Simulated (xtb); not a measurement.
## Geometry relaxation, with input and output: C₃H₁₀Ge₂S (part 1 of 3)

System: C₃H₁₀Ge₂S.
Method: GFN2-xTB (xtb 6.7.1 later snapshot).

The geometry comes from this level: GFN2-xTB.

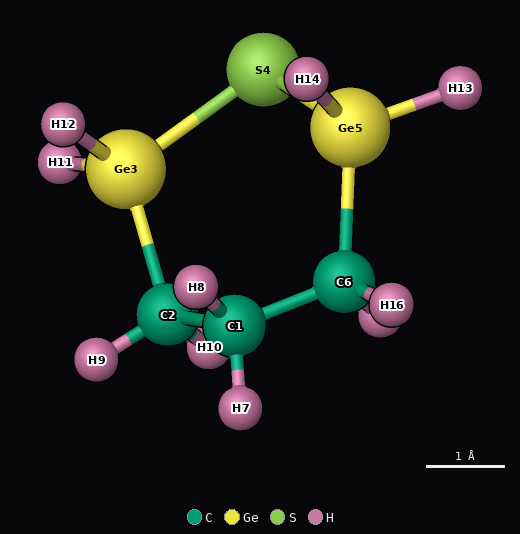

*The structure as given in the input (ball-and-stick view, seen at a tilt; atoms are numbered from 1 in the order of the input). Sticks mark near contacts.*

Bond lengths as drawn: C–C 1.53 Å, C–Ge 1.99 Å, C–H 1.09 to 1.10 Å, Ge–H 1.51 to 1.52 Å and Ge–S 2.22 Å.

The input (mol.xyz)
```
16
start
C     -0.58035     0.34420     1.17284
C      0.87008    -0.12822     1.23751
Ge     1.36998    -1.43310    -0.17725
S      1.16941    -0.54851    -2.20023
Ge    -0.82680     0.32143    -1.78169
C     -0.86076     1.25014    -0.02366
H     -0.81384     0.89210     2.09224
H     -1.24623    -0.52519     1.13710
H      1.04635    -0.61324     2.19973
H      1.54278     0.73099     1.18404
H      2.81113    -1.87334    -0.06901
H      0.50473    -2.67405    -0.07108
H     -1.11110     1.25899    -2.93089
H     -1.88065    -0.76925    -1.81554
H     -0.14235     2.07320    -0.04183
H     -1.85236     1.69385     0.08771
```

Machine: 1 thread of Arm Neoverse V1, 24 GiB of memory available, shared host.

Command:
```bash
xtb mol.xyz -o vtight --chrg 0 --gfn 2 > mol.out 2> xtb.err
```

Log
```
* xtb version 6.7.1
   ID    Z sym.   atoms
    1    6 C      1, 2, 6
    2   32 Ge     3, 5
    3   16 S      4
    4    1 H      7-16

           -------------------------------------------------
          |                Calculation Setup                |
           -------------------------------------------------

          program call               : xtb mol.xyz -o vtight --chrg 0 --gfn 2
          coordinate file            : mol.xyz
          omp threads                :                     1

           -------------------------------------------------
          |                 G F N 2 - x T B                 |
           -------------------------------------------------

      * Hamiltonian:
        H0-scaling (s, p, d)           1.850000    2.230000    2.230000
        zeta-weighting                 0.500000
      * Dispersion:
        s8                             2.700000
        a1                             0.520000
        a2                             5.000000
        s9                             5.000000
      * Repulsion:
        kExp                           1.500000    1.000000
        rExp                           1.000000
      * Coulomb:
        alpha                          2.000000
        third order                    shell-resolved
        anisotropic                    true
        a3                             3.000000
        a5                             4.000000
        cn-shift                       1.200000
        cn-exp                         4.000000
        max-rad                        5.000000

          ...................................................
          :                      SETUP                      :
          :.................................................:
          :  # basis functions                  52          :
          :  # atomic orbitals                  49          :
          :  # shells                           25          :
          :  # electrons                        36          :
          :  max. iterations                   250          :
          :  Hamiltonian                  GFN2-xTB          :
          :  restarted?                      false          :
          :  GBSA solvation                  false          :
          :  PC potential                    false          :
          :  electronic temp.          300.0000000     K    :
          :  accuracy                    1.0000000          :
          :  -> integral cutoff          0.2500000E+02      :
          :  -> integral neglect         0.1000000E-07      :
          :  -> SCF convergence          0.1000000E-05 Eh   :
          :  -> wf. convergence          0.1000000E-03 e    :
          :  Broyden damping             0.4000000          :
          :  net charge                          0          :
          :  unpaired electrons                  0          :
          ...................................................

 iter      E             dE          RMSdq      gap      omega  full diag
   1    -18.6854789 -0.186855E+02  0.710E+00    5.27       0.0  T
   2    -18.6991502 -0.136713E-01  0.686E+00    5.48       1.0  T
   3    -18.8291180 -0.129968E+00  0.278E+00    5.21       1.0  T
   4    -18.8090317  0.200864E-01  0.224E+00    5.29       1.0  T
   5    -18.8308473 -0.218156E-01  0.387E-01    5.15       1.0  T
   6    -18.8313624 -0.515166E-03  0.105E-01    5.15       1.0  T
   7    -18.8313543  0.808192E-05  0.642E-02    5.15       1.0  T
   8    -18.8313678 -0.134732E-04  0.330E-02    5.15       1.0  T
   9    -18.8313722 -0.434213E-05  0.936E-03    5.15       2.7  T
  10    -18.8313724 -0.201556E-06  0.543E-03    5.15       4.6  T
  11    -18.8313724 -0.220234E-07  0.206E-03    5.15      12.1  T
  12    -18.8313724 -0.619417E-08  0.265E-04    5.15      94.2  T
  13    -18.8313724 -0.755804E-10  0.889E-05    5.15     281.3  T

   *** convergence criteria satisfied after 13 iterations ***

         #    Occupation            Energy/Eh            Energy/eV
      -------------------------------------------------------------
         1        2.0000           -0.6961845             -18.9441
       ...           ...                  ...                  ...
        12        2.0000           -0.4519514             -12.2982
        13        2.0000           -0.4514312             -12.2841
        14        2.0000           -0.4378189             -11.9137
        15        2.0000           -0.4366250             -11.8812
        16        2.0000           -0.4263504             -11.6016
        17        2.0000           -0.4066700             -11.0661
        18        2.0000           -0.3725520             -10.1377 (HOMO)
        19                         -0.1833307              -4.9887 (LUMO)
        20                         -0.1563254              -4.2538
        21                         -0.1434844              -3.9044
        22                         -0.1378480              -3.7510
        23                         -0.0950713              -2.5870
       ...                                ...                  ...
        49                          1.4673224              39.9279
      -------------------------------------------------------------
                  HL-Gap            0.1892213 Eh            5.1490 eV
             Fermi-level           -0.2779413 Eh           -7.5632 eV

 SCC (total)                   0 d,  0 h,  0 min,  0.012 sec
 SCC setup                      ...        0 min,  0.000 sec (  0.746%)
 Dispersion                     ...        0 min,  0.000 sec (  0.598%)
 classical contributions        ...        0 min,  0.000 sec (  0.112%)
 integral evaluation            ...        0 min,  0.002 sec ( 13.023%)
 iterations                     ...        0 min,  0.007 sec ( 57.810%)
 molecular gradient             ...        0 min,  0.003 sec ( 26.901%)
 printout                       ...        0 min,  0.000 sec (  0.690%)

         :::::::::::::::::::::::::::::::::::::::::::::::::::::
         ::                     SUMMARY                     ::
         :::::::::::::::::::::::::::::::::::::::::::::::::::::
         :: total energy             -18.662225639294 Eh    ::
         :: gradient norm              0.000857902423 Eh/a0 ::
         :: HOMO-LUMO gap              5.148972589936 eV    ::
         ::.................................................::
         :: SCC energy               -18.831321130126 Eh    ::
         :: -> isotropic ES           -0.000054329900 Eh    ::
         :: -> anisotropic ES          0.002025166097 Eh    ::
         :: -> anisotropic XC          0.009147501424 Eh    ::
         :: -> dispersion             -0.014079450307 Eh    ::
         :: repulsion energy           0.169095490833 Eh    ::
         :: add. restraining           0.000000000000 Eh    ::
         :: total charge              -0.000000000000 e     ::
         :::::::::::::::::::::::::::::::::::::::::::::::::::::

      -----------------------------------------------------------
     |                   =====================                   |
     |                        A N C O P T                        |
     |                   =====================                   |
     |               Approximate Normal Coordinate               |
     |                Rational Function Optimizer                |
      -----------------------------------------------------------

          ...................................................
          :                      SETUP                      :
          :.................................................:
          :   optimization level         verytight          :
          :   max. optcycles                   320          :
          :   ANC micro-cycles                  20          :
          :   degrees of freedom                42          :
          :.................................................:
          :   RF solver                   davidson          :
          :   write xtbopt.log                true          :
          :   linear?                        false          :
          :   energy convergence         0.1000000E-06 Eh   :
          :   grad. convergence          0.2000000E-03 Eh/α :
          :   maximum RF displ.          1.0000000          :
          :   Hlow (freq-cutoff)         0.1000000E-01      :
          :   Hmax (freq-cutoff)         5.0000000          :
          :   S6 in model hess.         20.0000000          :
          ...................................................

generating ANC from exact Hessian ...
Using Lindh-Hessian (1995)
 Shifting diagonal of input Hessian by    1.2071309295645436E-002
 Lowest  eigenvalues of input Hessian
    0.010000    0.000000    0.000000    0.000000    0.000000    0.000000
    0.000000    0.013210    0.013666    0.015629    0.016237    0.016938
    0.017250    0.018809    0.020241    0.022426    0.023167    0.024938
 Highest eigenvalues
    0.861508    1.039135    1.040599    1.091158    1.169664    1.209613

........................................................................
.............................. CYCLE    1 ..............................
........................................................................

 iter      E             dE          RMSdq      gap      omega  full diag
   1    -18.8313724 -0.188314E+02  0.593E-05    5.15       0.0  T
   2    -18.8313724  0.632383E-12  0.256E-05    5.15     976.3  T
   3    -18.8313724  0.119726E-11  0.376E-05    5.15     665.4  T
     SCC iter.                  ...        0 min,  0.002 sec
     gradient                   ...        0 min,  0.003 sec
 * total energy  :   -18.6622256 Eh     change       -0.1996625E-11 Eh
   gradient norm :     0.0008578 Eh/α   predicted     0.0000000E+00 (-100.00%)
   displ. norm   :     0.0224664 α      lambda       -0.4741723E-05
   maximum displ.:     0.0183791 α      in ANC's #1, #14, #5, ...

........................................................................
.............................. CYCLE    2 ..............................
........................................................................

 iter      E             dE          RMSdq      gap      omega  full diag
   1    -18.8312096 -0.188312E+02  0.526E-02    5.15       0.0  T
   2    -18.8312099 -0.273538E-06  0.285E-02    5.15       1.0  T
   3    -18.8312079  0.201355E-05  0.230E-02    5.15       1.1  T
   4    -18.8312100 -0.208785E-05  0.626E-03    5.15       4.0  T
   5    -18.8312101 -0.118667E-06  0.300E-03    5.15       8.3  T
   6    -18.8312102 -0.553179E-07  0.996E-04    5.15      25.1  T
   7    -18.8312102 -0.148955E-08  0.405E-04    5.15      61.8  T
     SCC iter.                  ...        0 min,  0.004 sec
     gradient                   ...        0 min,  0.003 sec
 * total energy  :   -18.6622226 Eh     change        0.3010032E-05 Eh
   gradient norm :     0.0010450 Eh/α   predicted    -0.2372103E-05 (-178.81%)
   displ. norm   :     0.0179228 α      lambda       -0.8350064E-05
   maximum displ.:     0.0111159 α      in ANC's #1, #2, #8, ...

........................................................................
.............................. CYCLE    3 ..............................
........................................................................

 iter      E             dE          RMSdq      gap      omega  full diag
   1    -18.8311431 -0.188311E+02  0.484E-02    5.14       0.0  T
   2    -18.8311436 -0.516128E-06  0.239E-02    5.14       1.0  T
   3    -18.8311428  0.793104E-06  0.175E-02    5.14       1.4  T
   4    -18.8311437 -0.899828E-06  0.722E-03    5.14       3.5  T
   5    -18.8311440 -0.269211E-06  0.180E-03    5.14      13.9  T
   6    -18.8311440 -0.113986E-07  0.617E-04    5.14      40.5  T
   7    -18.8311440 -0.524594E-10  0.470E-04    5.14      53.2  T
     SCC iter.                  ...        0 min,  0.004 sec
     gradient                   ...        0 min,  0.003 sec
 * total energy  :   -18.6622273 Eh     change       -0.4712651E-05 Eh
   gradient norm :     0.0005693 Eh/α   predicted    -0.4176195E-05 ( -11.38%)
   displ. norm   :     0.0150522 α      lambda       -0.3436135E-05
   maximum displ.:     0.0084498 α      in ANC's #14, #10, #15, ...

........................................................................
.............................. CYCLE    4 ..............................
........................................................................
```

Time and hardware: the xtb run behind this (16 atoms in its input) took 0.11 s of wall time on one thread of Arm Neoverse V1. The machine was shared, so the time is rough.
